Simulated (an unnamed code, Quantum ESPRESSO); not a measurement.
# Pb: work function by face, part 2 of 6

Which face of Pb holds its electrons most tightly, and does packing explain the order?

Quantum ESPRESSO 7.5; plane-wave DFT, PBE, GBRV ultrasoft pseudopotentials; geometry and cross-check by the unnamed code with PAW datasets.

So far. Step 2 (Relaxation with the unnamed code of (111)): The relaxation lowers the energy by 6 meV an atom. Held were the atoms numbered 3; the forces quoted are those on the free ones.

### 3. SCF with pw.x of (111), PBE

Both faces of the slab are alike, so a plain periodic cell serves and symmetry is kept.

Level of this step: plane-wave DFT, PBE, GBRV ultrasoft pseudopotentials (Quantum ESPRESSO 7.5).

111.pbe.in

```
&control
  prefix = '111.pbe'
  outdir = './out'
  pseudo_dir = './pseudo'
  calculation = 'scf'
  tprnfor = .true.
/
&system
  ibrav = 0
  nat = 5
  ntyp = 1
  ecutwfc = 40
  ecutrho = 200
  occupations = 'smearing'
  smearing = 'mv'
  degauss = 0.02
/
&electrons
  conv_thr = 1e-07
  mixing_beta = 0.4
  electron_maxstep = 120
  mixing_mode = 'local-TF'
/
ATOMIC_SPECIES
  Pb  207.2000  pb_pbe_v1.uspp.F.UPF
CELL_PARAMETERS angstrom
  3.50017856689006 0.00000000002887 0.00000000000000
  1.75008928342003 3.03124355672304 0.00000000000000
  0.00000000000000 0.00000000000000 27.43153533000000
ATOMIC_POSITIONS crystal
  Pb  0.666666666667 0.666666666667 0.287004435378
  Pb  -0.000000000000 -0.000000000000 0.390327558823
  Pb  0.333333333333 0.333333333333 0.500000000000
  Pb  0.666666666667 0.666666666667 0.609672458939
  Pb  0.000000000000 -0.000000000000 0.712995578934
K_POINTS automatic
  12 12 1 0 0 0
```

Command:

```bash
OMP_NUM_THREADS=1 mpirun -n 4 pw.x -nk 4 -in 111.pbe.in > 111.pbe.out
```

Output:

```text
Program PWSCF v.7.5 starts
[citation notice left out]

     Parallel version (MPI & OpenMP), running on       4 processor cores
     Number of MPI processes:                 4
     Threads/MPI process:                     1

     MPI processes distributed on     1 nodes
[...]
Current dimensions of program PWSCF are:
     Max number of different atomic species (ntypx) = 10
     Max number of k-points (npk) =  40000
     Max angular momentum in pseudopotentials (lmaxx) =  4
     Message from routine setup:
     using ibrav=0 with symmetry is DISCOURAGED, use correct ibrav instead

     K-points division:     npool     =       4
     Subspace diagonalization in iterative solution of the eigenvalue problem:
     a serial algorithm will be used

     G-vector sticks info
     --------------------
     sticks:   dense  smooth     PW     G-vecs:    dense   smooth      PW
     Sum         595     475    151                93719    66971   11715

     Using Slab Decomposition

     bravais-lattice index     =            0
     lattice parameter (alat)  =       6.6144  a.u.
     unit-cell volume          =    1964.0736 (a.u.)^3
     number of atoms/cell      =            5
     number of atomic types    =            1
     number of electrons       =        70.00
     number of Kohn-Sham states=           42
     kinetic-energy cutoff     =      40.0000  Ry
     charge density cutoff     =     200.0000  Ry
     scf convergence threshold =      1.0E-07
     mixing beta               =       0.4000
     number of iterations used =            8  local-TF  mixing
     Exchange-correlation= SLA  PW   PBE  PBE
                           (   1   4   3   4   0   0   0)

     celldm(1)=   6.614379  celldm(2)=   0.000000  celldm(3)=   0.000000
     celldm(4)=   0.000000  celldm(5)=   0.000000  celldm(6)=   0.000000

     crystal axes: (cart. coord. in units of alat)
               a(1) = (   1.000000   0.000000   0.000000 )
               a(2) = (   0.500000   0.866025   0.000000 )
               a(3) = (   0.000000   0.000000   7.837182 )

     reciprocal axes: (cart. coord. in units 2 pi/alat)
               b(1) = (  1.000000 -0.577350  0.000000 )
               b(2) = ( -0.000000  1.154701  0.000000 )
               b(3) = (  0.000000  0.000000  0.127597 )

     PseudoPot. # 1 for Pb read from file:
     ./pseudo/pb_pbe_v1.uspp.F.UPF
     Pseudo is Ultrasoft + core correction, Zval = 14.0
     Generated by new atomic code, or converted to UPF format
     Using radial grid of  899 points,  6 beta functions with:
                l(1) =   0
                l(2) =   0
                l(3) =   1
                l(4) =   1
                l(5) =   2
                l(6) =   2
     Q(r) pseudized with  6 coefficients,  rinner =    1.000   1.000   1.000
                                                       1.000   1.000

     atomic species   valence    mass     pseudopotential
     Pb               14.00   207.20000     Pb( 1.00)

     12 Sym. Ops., with inversion, found ( 6 have fractional translation)

   Cartesian axes

     site n.     atom                  positions (alat units)
         1        Pb     tau(   1) = (   1.0000000   0.5773503   2.2493059  )
         2        Pb     tau(   2) = (   0.0000000   0.0000000   3.0590680  )
         3        Pb     tau(   3) = (   0.5000000   0.2886751   3.9185908  )
         4        Pb     tau(   4) = (   1.0000000   0.5773503   4.7781138  )
         5        Pb     tau(   5) = (   0.0000000   0.0000000   5.5878759  )

     number of k points=    19  Marzari-Vanderbilt smearing, width (Ry)=  0.0200
                       cart. coord. in units 2pi/alat
        k(    1) = (   0.0000000   0.0000000   0.0000000), wk =   0.0138889
        k(    2) = (  -0.0000000   0.0962250   0.0000000), wk =   0.0833333
        k(    3) = (  -0.0000000   0.1924501   0.0000000), wk =   0.0833333
        k(    4) = (  -0.0000000   0.2886751   0.0000000), wk =   0.0833333
        k(    5) = (  -0.0000000   0.3849002   0.0000000), wk =   0.0833333
        k(    6) = (  -0.0000000   0.4811252   0.0000000), wk =   0.0833333
        k(    7) = (   0.0000000  -0.5773503   0.0000000), wk =   0.0416667
        k(    8) = (   0.0833333   0.1443376   0.0000000), wk =   0.0833333
        k(    9) = (   0.0833333   0.2405626   0.0000000), wk =   0.1666667
        k(   10) = (   0.0833333   0.3367877   0.0000000), wk =   0.1666667
[...]
k(   19) = (   0.3333333  -0.5773503   0.0000000), wk =   0.0277778

     Dense  grid:    93719 G-vectors     FFT dimensions: (  30,  30, 240)

     Smooth grid:    66971 G-vectors     FFT dimensions: (  27,  27, 216)

     Check: negative core charge=   -0.000007

     Initial potential from superposition of free atoms

     starting charge      69.9882, renormalised to      70.0000

     negative rho (up, down):  8.430E-02 0.000E+00
     Starting wfcs are   45 randomized atomic wfcs

     Self-consistent Calculation

     iteration #  1     ecut=    40.00 Ry     beta= 0.40
     Davidson diagonalization with overlap
     ethr =  1.00E-02,  avg # of iterations =  2.7

     Threshold (ethr) on eigenvalues was too large:
     Diagonalizing with lowered threshold

     Davidson diagonalization with overlap
     ethr =  7.04E-05,  avg # of iterations =  5.2

     negative rho (up, down):  8.303E-02 0.000E+00

     total energy              =    -820.76036164 Ry
     estimated scf accuracy    <       0.05974010 Ry

     iteration #  2     ecut=    40.00 Ry     beta= 0.40
[...]
negative rho (up, down):  8.203E-02 0.000E+00

[...]
total energy              =    -820.75170881 Ry
     estimated scf accuracy    <       0.03814800 Ry

     iteration #  3     ecut=    40.00 Ry     beta= 0.40
[...]
negative rho (up, down):  8.330E-02 0.000E+00

[...]
total energy              =    -820.75524683 Ry
     estimated scf accuracy    <       0.00229541 Ry

     iteration #  4     ecut=    40.00 Ry     beta= 0.40
[...]
negative rho (up, down):  8.434E-02 0.000E+00

[...]
total energy              =    -820.75499920 Ry
     estimated scf accuracy    <       0.00184000 Ry

     iteration #  5     ecut=    40.00 Ry     beta= 0.40
[...]
negative rho (up, down):  8.287E-02 0.000E+00

[...]
total energy              =    -820.75510505 Ry
     estimated scf accuracy    <       0.00062624 Ry

     iteration #  6     ecut=    40.00 Ry     beta= 0.40
[...]
negative rho (up, down):  8.336E-02 0.000E+00

[...]
total energy              =    -820.75517596 Ry
     estimated scf accuracy    <       0.00024939 Ry

     iteration #  7     ecut=    40.00 Ry     beta= 0.40
[...]
negative rho (up, down):  8.684E-02 0.000E+00

[...]
total energy              =    -820.75534386 Ry
     estimated scf accuracy    <       0.00010240 Ry

     iteration #  8     ecut=    40.00 Ry     beta= 0.40
[...]
negative rho (up, down):  8.691E-02 0.000E+00

[...]
total energy              =    -820.75538492 Ry
     estimated scf accuracy    <       0.00001094 Ry

     iteration #  9     ecut=    40.00 Ry     beta= 0.40
[...]
negative rho (up, down):  8.641E-02 0.000E+00

[...]
total energy              =    -820.75540413 Ry
     estimated scf accuracy    <       0.00000307 Ry

     iteration # 10     ecut=    40.00 Ry     beta= 0.40
[...]
negative rho (up, down):  8.634E-02 0.000E+00

[...]
total energy              =    -820.75540483 Ry
     estimated scf accuracy    <       0.00000027 Ry

     iteration # 11     ecut=    40.00 Ry     beta= 0.40
[...]
negative rho (up, down):  8.642E-02 0.000E+00

[...]
End of self-consistent calculation

          k = 0.0000 0.0000 0.0000 (  8445 PWs)   bands (ev):

   -13.0363 -13.0323 -13.0316 -12.9986 -12.9986 -12.9772 -12.9772 -12.9759
   -12.9759 -12.9645 -12.9626 -12.9504 -12.9504 -12.9402 -12.9402 -12.8539
   -12.8539 -12.8522 -12.8522 -12.8477 -12.8477 -12.7522 -12.7522 -12.7364
   -12.7364  -7.3410  -7.0419  -6.2901  -5.2792  -4.5984   0.4972   1.8217
     3.7750   5.8545   7.2250   7.4127   8.7177   8.7520   9.9330   9.9330
    10.1594  10.1594

          k =-0.0000 0.0962 0.0000 (  8467 PWs)   bands (ev):

   -13.0295 -13.0258 -13.0254 -13.0009 -12.9831 -12.9824 -12.9821 -12.9619
   -12.9605 -12.9585 -12.9532 -12.9479 -12.9383 -12.9367 -12.9272 -12.8670
   -12.8610 -12.8572 -12.8512 -12.8471 -12.8438 -12.7602 -12.7521 -12.7467
   -12.7360  -7.2232  -6.9243  -6.1761  -5.1729  -4.5009   0.6294   1.9405
     3.8685   5.9235   7.3140   7.5142   8.5781   8.7451   8.7738   8.9575
     9.4462   9.4843

          k =-0.0000 0.1925 0.0000 (  8437 PWs)   bands (ev):

   -13.0397 -13.0281 -13.0249 -12.9886 -12.9754 -12.9696 -12.9654 -12.9572
   -12.9434 -12.9345 -12.9240 -12.9206 -12.9174 -12.9086 -12.8994 -12.8896
   -12.8668 -12.8635 -12.8420 -12.8412 -12.8317 -12.7786 -12.7717 -12.7523
   -12.7351  -6.8701  -6.5724  -5.8360  -4.8574  -4.2125   1.0171   2.2813
     4.0988   5.8905   6.4307   6.8747   7.1328   7.6754   7.9063   8.0827
     8.5565   8.5667

          k =-0.0000 0.2887 0.0000 (  8402 PWs)   bands (ev):

   -13.0675 -13.0510 -13.0434 -12.9863 -12.9857 -12.9677 -12.9520 -12.9437
   -12.9347 -12.9247 -12.9199 -12.9084 -12.9051 -12.8740 -12.8693 -12.8541
   -12.8524 -12.8316 -12.8097 -12.7990 -12.7976 -12.7937 -12.7844 -12.7525
   -12.7337  -6.2862  -5.9927  -5.2805  -4.3494  -3.7552   1.6220   2.7521
     3.7924   4.3361   4.8339   5.1771   6.0243   6.3296   7.1135   7.7231
     8.0693   8.1971

          k =-0.0000 0.3849 0.0000 (  8368 PWs)   bands (ev):

   -13.0964 -13.0759 -13.0638 -13.0068 -13.0022 -12.9904 -12.9654 -12.9568
   -12.9476 -12.9333 -12.9228 -12.9117 -12.8758 -12.8730 -12.8145 -12.8085
   -12.7969 -12.7940 -12.7883 -12.7706 -12.7552 -12.7544 -12.7469 -12.7368
   -12.7262  -5.4937  -5.2122  -4.5502  -3.7134  -3.2132   2.0268   2.2081
     2.4998   3.0670   3.4490   4.3434   4.4675   5.8265   7.0563   7.1742
     7.4123   8.1981

          k =-0.0000 0.4811 0.0000 (  8374 PWs)   bands (ev):

   -13.1175 -13.0940 -13.0786 -13.0320 -13.0138 -13.0032 -12.9918 -12.9702
   -12.9624 -12.9422 -12.9359 -12.9188 -12.8768 -12.8423 -12.7951 -12.7744
   -12.7652 -12.7651 -12.7529 -12.7413 -12.7382 -12.7316 -12.7165 -12.6947
   -12.6926  -4.5712  -4.3300  -3.7988  -3.1783  -2.8394   0.7660   1.2073
     1.5053   2.0707   2.6633   3.8362   4.9644   5.8963   6.6328   6.7981
     6.9928   7.7860

[...]
the Fermi energy is     4.1285 ev

!    total energy              =    -820.75540528 Ry
     estimated scf accuracy    <       0.00000003 Ry
     smearing contrib. (-TS)   =      -0.00095185 Ry
     internal energy E=F+TS    =    -820.75445343 Ry

     The total energy is F=E-TS. E is the sum of the following terms:
     one-electron contribution =   -3294.94134892 Ry
     hartree contribution      =    1682.76082593 Ry
     xc contribution           =    -316.83900859 Ry
     ewald contribution        =    1108.26507815 Ry

     convergence has been achieved in  11 iterations

     negative rho (up, down):  8.642E-02 0.000E+00

     Forces acting on atoms (cartesian axes, Ry/au):

     atom    1 type  1   force =     0.00000000   -0.00000000    0.00004814
     atom    2 type  1   force =     0.00000000   -0.00000000    0.00009495
     atom    3 type  1   force =    -0.00000000   -0.00000000    0.00000000
     atom    4 type  1   force =    -0.00000000    0.00000000   -0.00009495
     atom    5 type  1   force =    -0.00000000    0.00000000   -0.00004814

     Total force =     0.000151     Total SCF correction =     0.000177
     SCF correction compared to forces is large: reduce conv_thr to get better values

[...]
=------------------------------------------------------------------------------=
   JOB DONE.
=------------------------------------------------------------------------------=
```

This step gave:

```
free energy  : -11166.9462 eV
Fermi energy : 4.128 eV
```

### 4. Potential by pp.x of (111)

The vacuum level is read from the electrostatic potential (plot_num = 11), averaged over planes.

111.pbe.pot.in

```
&inputpp
  prefix = '111.pbe'
  outdir = './out'
  filplot = '111.pbe.pot.dat'
  plot_num = 11
/
```

Command:

```bash
OMP_NUM_THREADS=1 mpirun -n 4 pp.x -in 111.pbe.pot.in > 111.pbe.pot.out
```

Output:

```text
[banner, memory and clock lines left out]
Program POST-PROC v.7.5 starts

          URL

     ./out/111.pbe.save/

     IMPORTANT: XC functional enforced from input :
     Exchange-correlation= PBE
                           (   1   4   3   4   0   0   0)
     Any further DFT definition will be discarded
     Please, verify this is what you really want

     Check: negative core charge=   -0.000007

     negative rho (up, down):  8.642E-02 0.000E+00

     Calling punch_plot, plot_num =  11
     Writing data to file  111.pbe.pot.dat
     Message from routine chdens:
     namelist plot not found or invalid, exiting
```

Read from the output:

```
work function of the upper face                                       : 3.743 eV
slope of the potential above                                          : 8.00e-4 eV/Å
upper vacuum line continued to the top atoms, over the Fermi level    : 3.739 eV
work function of the lower face                                       : 3.743 eV
slope of the potential below                                          : -5.81e-4 eV/Å
lower vacuum line continued to the bottom atoms, over the Fermi level : 3.740 eV
```

The potential energy, planar mean oscillates, so the rows of the table below give means over windows of 2.97 Å about each position, cut where the curve ends. Its maxima inside the range that stand out by 2 % of the span (Å: eV): 9.3: 1.05, 12.2: 1.60, 15.2: 1.60, 18.2: 1.05. Its minima: 7.9: -16.2, 10.7: -16.2, 13.7: -16.3, 16.7: -16.2, 19.5: -16.2.

Electrostatic potential energy of an electron; zero at the Fermi level. Potential energy, planar mean against z; means over each step:

| z (Å) | potential energy, planar mean (eV) |
| --- | --- |
| 1.49 | 3.74 |
| 4.46 | 3.67 |
| 7.42 | -5.87 |
| 10.39 | -6.38 |
| 13.36 | -6.25 |
| 16.33 | -6.22 |
| 19.30 | -6.33 |
| 22.27 | 3.39 |
| 25.24 | 3.74 |

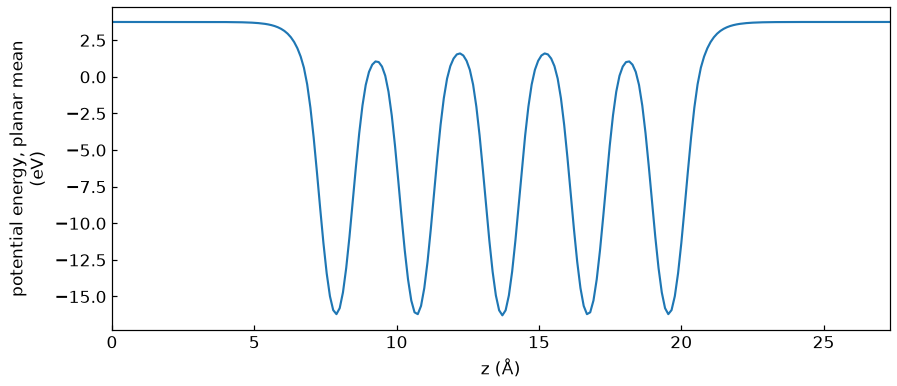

Potential energy, planar mean, plotted against z.

### 5. Self-consistent run of (111), LDA

The same atoms under a second functional.

Level of this step: plane-wave DFT, LDA, GBRV ultrasoft pseudopotentials (Quantum ESPRESSO 7.5).

111.lda.in is the input of step 3 with these lines changed:

```diff
@@ -1,3 +1,3 @@
 &control
-  prefix = '111.pbe'
+  prefix = '111.lda'
   outdir = './out'
@@ -24,3 +24,3 @@
 ATOMIC_SPECIES
-  Pb  207.2000  pb_pbe_v1.uspp.F.UPF
+  Pb  207.2000  pb_lda_v1.uspp.F.UPF
 CELL_PARAMETERS angstrom
```

Command:

```bash
OMP_NUM_THREADS=1 mpirun -n 4 pw.x -nk 4 -in 111.lda.in > 111.lda.out
```

Output:

```text
[banner, memory and clock lines left out]
Program PWSCF v.7.5 starts
[...]
Message from routine setup:
[...]
number of electrons       =        70.00
     number of Kohn-Sham states=           42
     kinetic-energy cutoff     =      40.0000  Ry
     charge density cutoff     =     200.0000  Ry
[...]
number of k points=    19  Marzari-Vanderbilt smearing, width (Ry)=  0.0200
[...]
Dense  grid:    93719 G-vectors     FFT dimensions: (  30,  30, 240)
[...]
negative rho (up, down):  8.489E-02 0.000E+00
     Starting wfcs are   45 randomized atomic wfcs
[...]
negative rho (up, down):  8.346E-02 0.000E+00
[...]
estimated scf accuracy    <       0.05730104 Ry
[...]
negative rho (up, down):  8.201E-02 0.000E+00
[...]
estimated scf accuracy    <       0.03550087 Ry
[...]
negative rho (up, down):  8.355E-02 0.000E+00
[...]
estimated scf accuracy    <       0.00185866 Ry
[...]
negative rho (up, down):  8.459E-02 0.000E+00
[...]
estimated scf accuracy    <       0.00161339 Ry
[...]
negative rho (up, down):  8.315E-02 0.000E+00
[...]
estimated scf accuracy    <       0.00058748 Ry
[...]
negative rho (up, down):  8.374E-02 0.000E+00
[...]
estimated scf accuracy    <       0.00020377 Ry
[...]
negative rho (up, down):  8.690E-02 0.000E+00
[...]
estimated scf accuracy    <       0.00008124 Ry
[...]
negative rho (up, down):  8.702E-02 0.000E+00
[...]
estimated scf accuracy    <       0.00000983 Ry
[...]
negative rho (up, down):  8.652E-02 0.000E+00
[...]
estimated scf accuracy    <       0.00000364 Ry
[...]
negative rho (up, down):  8.656E-02 0.000E+00
[...]
estimated scf accuracy    <       0.00000036 Ry
[...]
negative rho (up, down):  8.662E-02 0.000E+00
[...]
the Fermi energy is     3.7711 ev
!    total energy              =    -820.09366031 Ry
     estimated scf accuracy    <       0.00000004 Ry
     smearing contrib. (-TS)   =      -0.00101879 Ry
     internal energy E=F+TS    =    -820.09264152 Ry
[...]
one-electron contribution =   -3295.60541036 Ry
     hartree contribution      =    1682.64427505 Ry
     xc contribution           =    -315.39658437 Ry
     ewald contribution        =    1108.26507815 Ry
     convergence has been achieved in  11 iterations
     negative rho (up, down):  8.662E-02 0.000E+00
[...]
Total force =     0.016977     Total SCF correction =     0.000982
[...]
```

This step gave:

```
free energy  : -11157.9427 eV
Fermi energy : 3.771 eV
```

### 6. Potential by pp.x of (111)

111.lda.pot.in

```
&inputpp
  prefix = '111.lda'
  outdir = './out'
  filplot = '111.lda.pot.dat'
  plot_num = 11
/
```

Command:

```bash
OMP_NUM_THREADS=1 mpirun -n 4 pp.x -in 111.lda.pot.in > 111.lda.pot.out
```

Read from the output:

* work function of the upper face: 4.068 eV
* slope of the potential above: 5.84e-4 eV/Å
* upper vacuum line continued to the top atoms, over the Fermi level: 4.065 eV
* work function of the lower face: 4.068 eV
* slope of the potential below: -4.21e-4 eV/Å
* lower vacuum line continued to the bottom atoms, over the Fermi level: 4.066 eV

On (111) the work function under LDA lies +0.33 eV from PBE's.

[end of part 2 of 6]

[Logs are printed without paths, hosts, clocks, repeated set-up lines and the standing remarks that a program may print on its own settings, such as how far it seeks lower states.]

[Hosts, paths, dates, database ids (printed as entryN), source tags and the programs' standing remarks are cut or masked in the printed files.]

[Maps of the electrostatic potential energy from the unnamed code leave out the sawtooth potential of an applied field or a dipole correction, so their vacuum need not be flat; planar profiles and work functions include it.]
